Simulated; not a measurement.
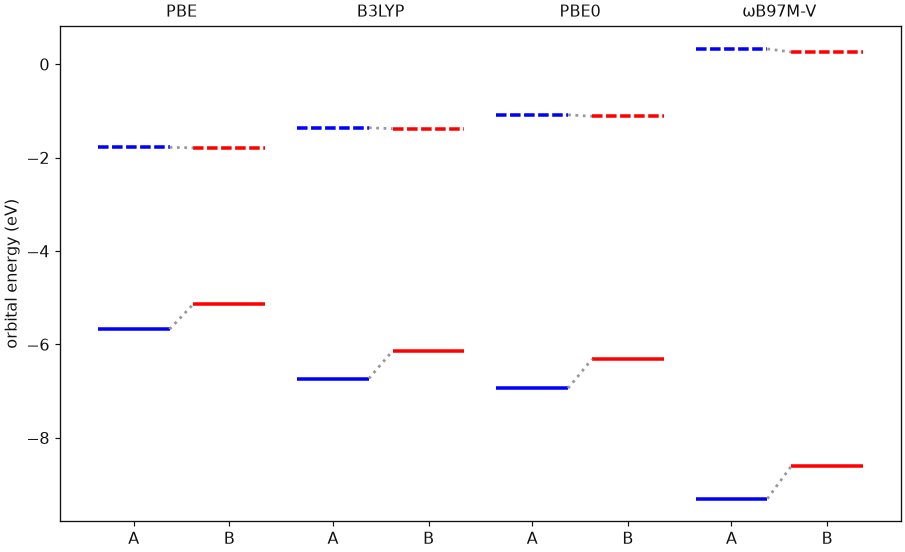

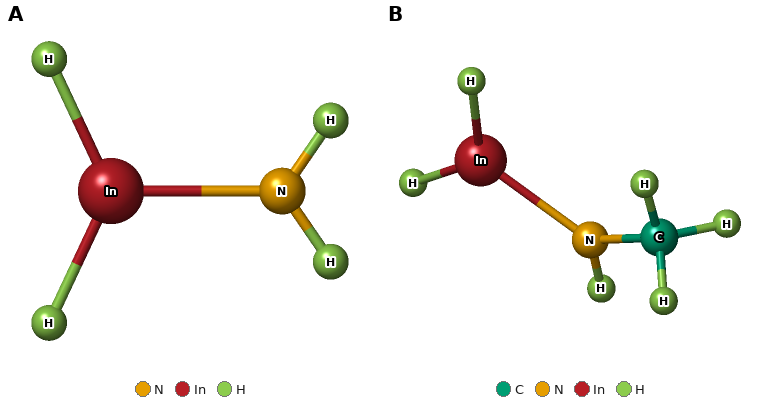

One change: A, InNH₄ (SMILES [NH2][InH2]), becomes B, CH₆InN (SMILES C[NH][InH2]). H on N is replaced by CH₃. HOMO (solid) and LUMO (dashed) computed in def2-TZVPP at PBE0-D4/def2-TZVP geometries, both minima by their frequencies, gas phase. Empty levels above zero depend strongly on the basis.

What does the change do to HOMO and LUMO?

Answer. PBE: the HOMO rises by 0.54 eV, the LUMO hardly moves, and the separation goes from 3.90 to 3.34 eV. B3LYP: the HOMO rises by 0.60 eV, the LUMO falls by 0.02 eV, and the separation goes from 5.37 to 4.75 eV. PBE0: the HOMO rises by 0.63 eV, the LUMO falls by 0.03 eV, and the separation goes from 5.86 to 5.20 eV. ωB97M-V: the HOMO rises by 0.70 eV, the LUMO falls by 0.06 eV, and the separation goes from 9.63 to 8.87 eV.

Do the functionals agree on the effect?

Answer. They agree on the direction for both levels; the HOMO shift lies between 0.54 and 0.70 eV and the LUMO shift between −0.06 and −0.01 eV, while the separations themselves differ by up to 5.7 eV between functionals.

Caveats: core potentials past krypton; spin-orbit coupling is left out, and with In it can shift these values.
